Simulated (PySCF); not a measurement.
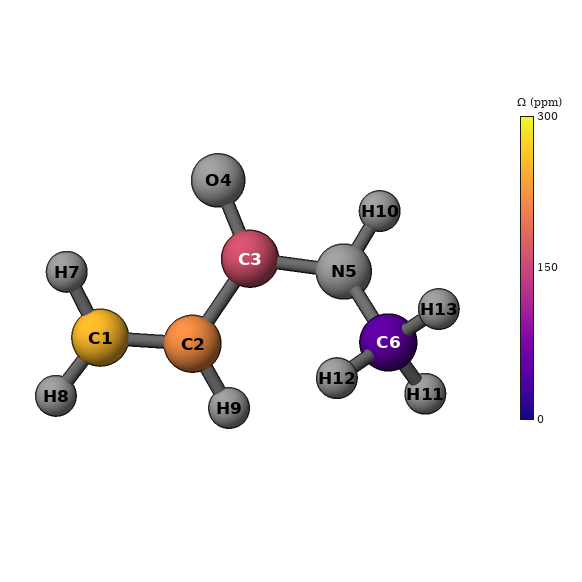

The C atoms are coloured by the span of their shielding tensor. Geometry: an image of a reaction path computed with GFN2-xTB, not a minimum. Method: GIAO PBE0/pcSseg-1 NMR shielding, non-relativistic, gas phase (PySCF 2.14.0). Principal shieldings σ11 ≤ σ22 ≤ σ33, span Ω = σ33 − σ11, skew κ = 3(σiso − σ22)/Ω.

Which C atom has the most anisotropic shielding?

C1, with a span of 254 ppm.

Give the shielding tensors of the C atoms.

```tsv
atom	σ11	σ22	σ33	σiso	Ω	κ
C1	−78.5	41.9	175.9	46.5	254.4	0.05
C2	−65.6	68.4	153.6	52.1	219.2	−0.22
C3	−72.3	26.3	89.7	14.6	162.0	−0.22
C6	133.9	148.6	187.2	156.6	53.2	0.45
```

Shieldings and span in ppm.

The PBE0/pcSseg-1 NMR shielding run behind this (13 atoms in its input) took 28 s on one thread (processor not recorded).
